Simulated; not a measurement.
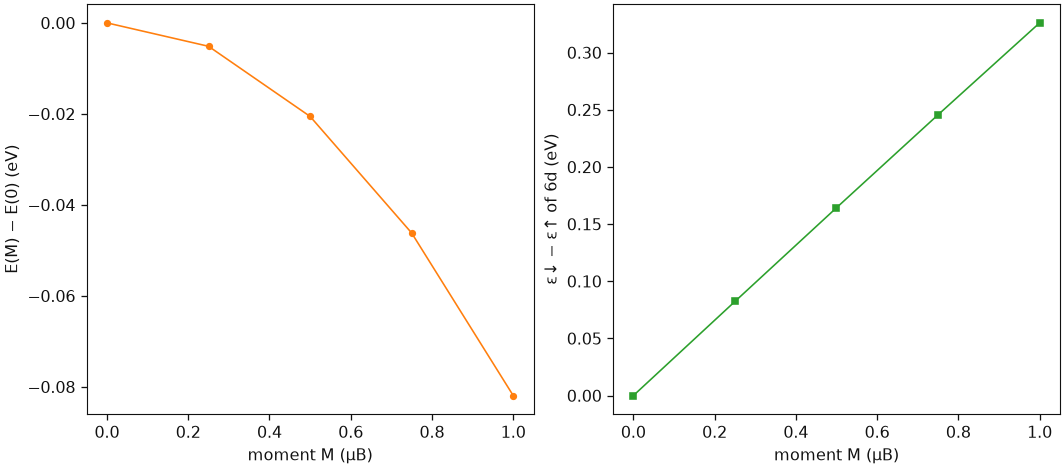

For Ac in [Rn] 6d1 7s2, the spin moment of the 6d shell is fixed at a series of values. Level of theory: scalar-relativistic Kohn-Sham, BLYP, spin-polarised, spherical densities, point nucleus. Computed with the in-house radial solver. The plot shows the energy and the exchange splitting.

> Describe both curves.

The energy falls with the moment, to −0.0819 eV at M = 1 μB, the largest moment run; with one electron or hole in the shell the exact energy would hardly depend on M, so most of the fall is the functional's fractional-spin error. A fit E = −I M²/4 gives an exchange integral I of about 0.33 eV, and the exchange splitting grows nearly in proportion to M, to 0.326 eV (0.33 eV per μB).

Cost: 5 timed runs behind this took 0.33 to 0.34 s of wall time each (median 0.33 s), on one thread (processor not recorded).
